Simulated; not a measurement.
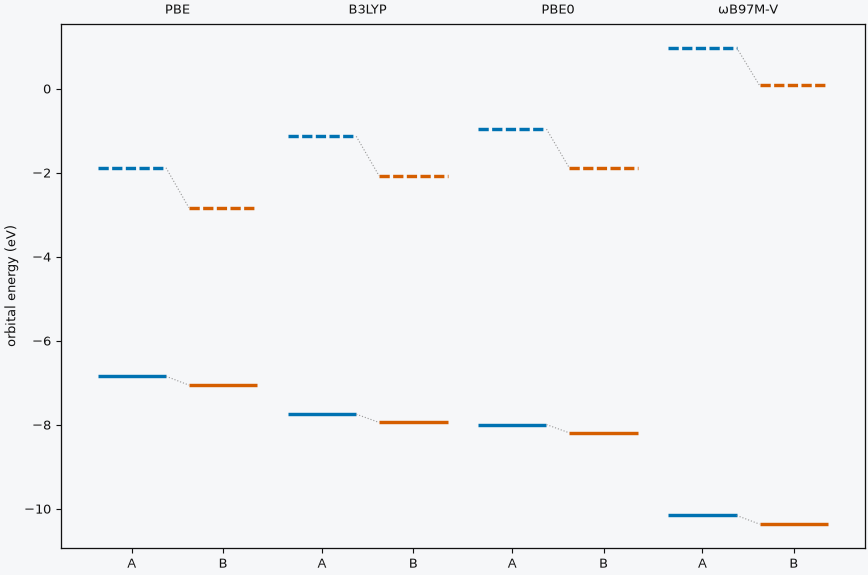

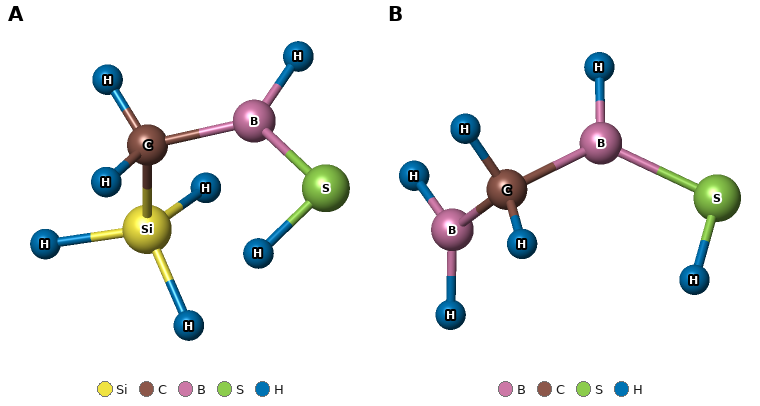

One change: A, CH₇BSSi (SMILES [SiH3]CBS), becomes B, CH₆B₂S (SMILES BCBS). SiH₃ on C is replaced by BH₂. HOMO (solid) and LUMO (dashed) computed in def2-TZVPP at PBE0-D4/def2-TZVP geometries, both minima by their frequencies, gas phase. Empty levels above zero depend strongly on the basis.

### What does the change do to HOMO and LUMO?

PBE: the HOMO falls by 0.21 eV, the LUMO falls by 0.95 eV, and the separation goes from 4.96 to 4.22 eV. B3LYP: the HOMO falls by 0.20 eV, the LUMO falls by 0.94 eV, and the separation goes from 6.61 to 5.87 eV. PBE0: the HOMO falls by 0.20 eV, the LUMO falls by 0.92 eV, and the separation goes from 7.03 to 6.31 eV. ωB97M-V: the HOMO falls by 0.21 eV, the LUMO falls by 0.89 eV, and the separation goes from 11.13 to 10.44 eV.

### Do the functionals agree on the effect?

They agree on the direction for both levels; the HOMO shift lies between −0.21 and −0.20 eV and the LUMO shift between −0.95 and −0.89 eV, while the separations themselves differ by up to 6.2 eV between functionals.

Known limits of this run: one conformer of each flexible molecule.
